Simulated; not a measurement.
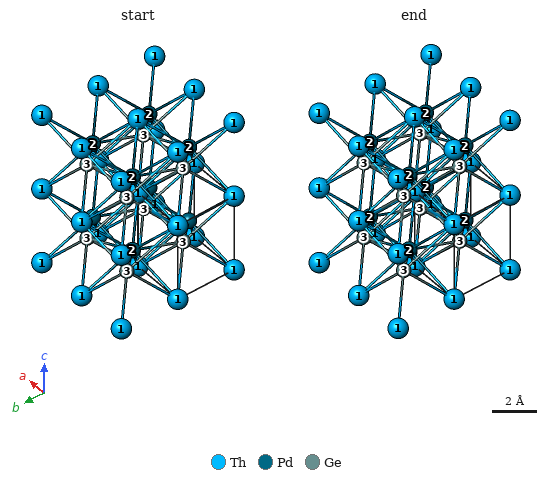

The structure of crystalline ThGePd (built on the BaPtSb type) before (left) and after (right) a relaxation, at one scale.

The picture is a ball-and-stick view of the cell of the calculation, repeated 2 × 2 × 2 with one cell outlined, seen from a free direction.

The calculation used DFT LDA, scalar-relativistic, plane waves, PAW.

Input
```yaml
crystal:
  lattice:
    - [4.4053811109, 0.0, 0.0]
    - [-2.2026905554, 3.8151719554, 0.0]
    - [0.0, 0.0, 3.6247573772]
  atoms:
    - { symbol: Th, position: [0.0, 0.0, 0.0] }
    - { symbol: Pd, position: [0.6666666667, 0.3333333333, 0.5] }
    - { symbol: Ge, position: [0.3333333333, 0.6666666667, 0.5] }
basis:
  ecutwfc: 420
  ecutrho_ratio: 4
kpoints:
  mp_grid: { grid: [8, 8, 8] }
hamiltonian:
  xc: lda
scf:
  occupations: { method: gaussian, width: 0.05 }
output:
  forces: true
  stress: true
  eigenvalues: true
relax:
  f_tol: 0.01
  max_steps: 40
  cell: { stress_tol: 0.1, fix: [volume] }
```

Question: What changed between the two?

Answer: No atom moves by more than 0.005 Å relative to the cell. The drawn cell changes at constant volume: a = b 4.405 → 4.374 Å (−0.7 %), c 3.625 → 3.677 Å (+1.4 %). Some distances before and after: Pd2–Ge3 2.543 → 2.525 Å. The space group stays P-6m2 (No. 187). The energy falls by 4.1 meV per cell of the calculation in 2 accepted moves (3 points after the start). All forces vanish by symmetry, so only the cell relaxes. Pressure: −0.09 GPa at the start and 0.58 GPa at the end. At 1 point the geometry stayed and the basis and grid were re-selected for the new cell (energy shift of less than 0.05 meV per cell of the calculation at most each time). The run took of the order of 70 core-seconds on a shared host.
